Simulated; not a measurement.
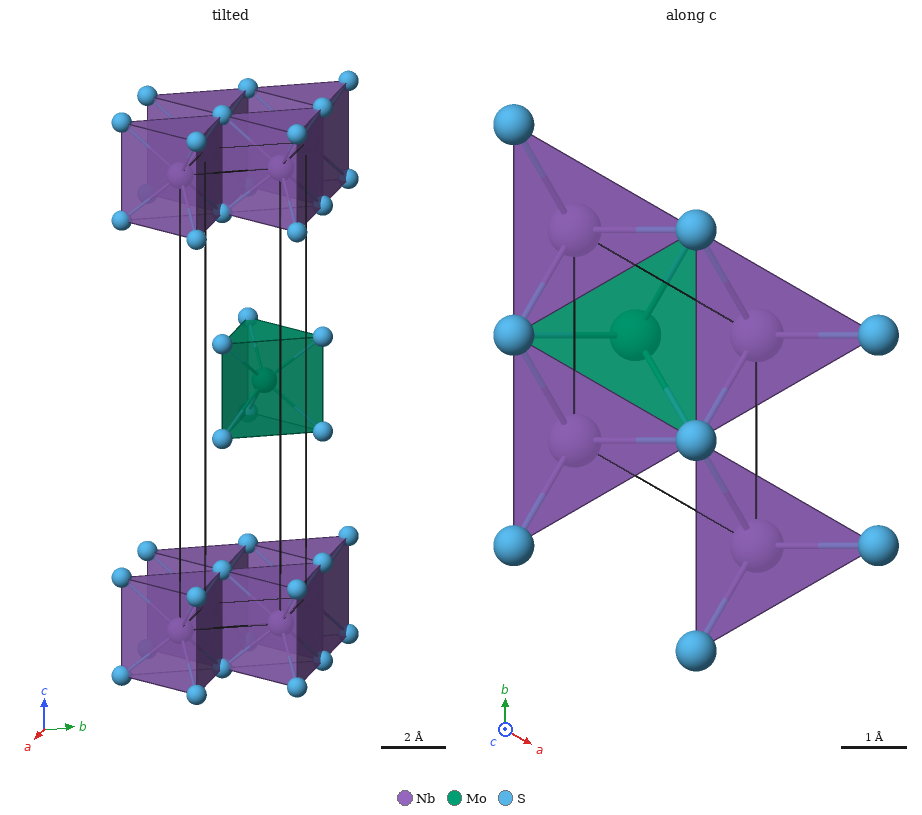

Polyhedral drawing of the structure, looking slightly off an axis and along the c axis. Lines trace the edges of the conventional unit cell. Some atoms of the next cells are drawn as well. Cell: a = 3.27 Å, b = 3.27 Å, c = 14.76 Å, α = 90.00°, β = 90.00°, γ = 120.00°.

Origin of the cell: a structure type filled with these elements by a generator (whether the compound takes this form wasn't checked). Earlier steps of the study, as a rule a relaxation of our own, may have changed the cell and positions, so they can lie some per cent off the listed ones. An electronic-structure calculation with the program was run on it.

Question: Caption:

Answer: The stoichiometry is NbMoS4. The symmetry is that of P-6m2 (No. 187), on a primitive hexagonal lattice. Cell content 1 Nb, 1 Mo, 4 S; Z = 1. The polyhedra are MoS6 trigonal prisms and NbS6 trigonal prisms; they share edges. Each Nb atom is coordinated by six S in a trigonal prismatic arrangement at about 2.5 Å. The Mo atoms are each bonded to six S in a trigonal prismatic arrangement at about 2.4 Å. S takes two kinds of site: 2i with three Mo in a trigonal pyramidal arrangement at about 2.4 Å; 2i with three Nb in a trigonal pyramidal arrangement at about 2.5 Å. Not all metal-metal contacts are counted. The bonds build NbS2 and MoS2 layers parallel to (001).

All computed values are from DFT LDA, scalar-relativistic, plane waves, PAW. Settings: plane waves to 420 eV, the zone sampled with 12×12×4 points, Gaussian smearing of 0.1 eV, no spin polarisation.

Question: What is the electronic character?

Answer: A metal: bands cross the Fermi level.

Question: Predict the Bader charges.

Answer: Nb +1.53 e; Mo +1.20 e; S -0.77 to -0.59 e.

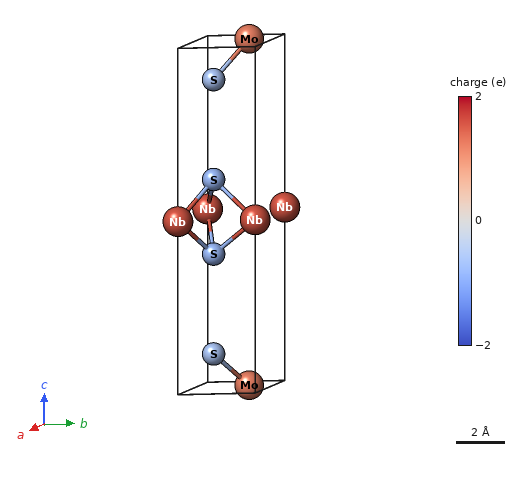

The atoms coloured by those charges. The run's cell of 6 atoms is drawn, so axes and origin can differ from the first picture.

Question: Does the calculation find this structure at rest?

Answer: No. The largest force is 0.56 eV/Å, on S. The pressure is -5.4 GPa, so the cell would contract.

The LDA single point behind this (6 atoms in its input) took 21 s on 4 threads of Intel Xeon 6975P-C (Granite Rapids), with a peak memory of 0.83 GiB. Command: `dft run input.yaml --threads 4 --pin off --max-ram 8192MiB --backend cpu --events-out ev --progress --plain --runs-dir out`. The host was shared, so the time is rough. The program was a development build.
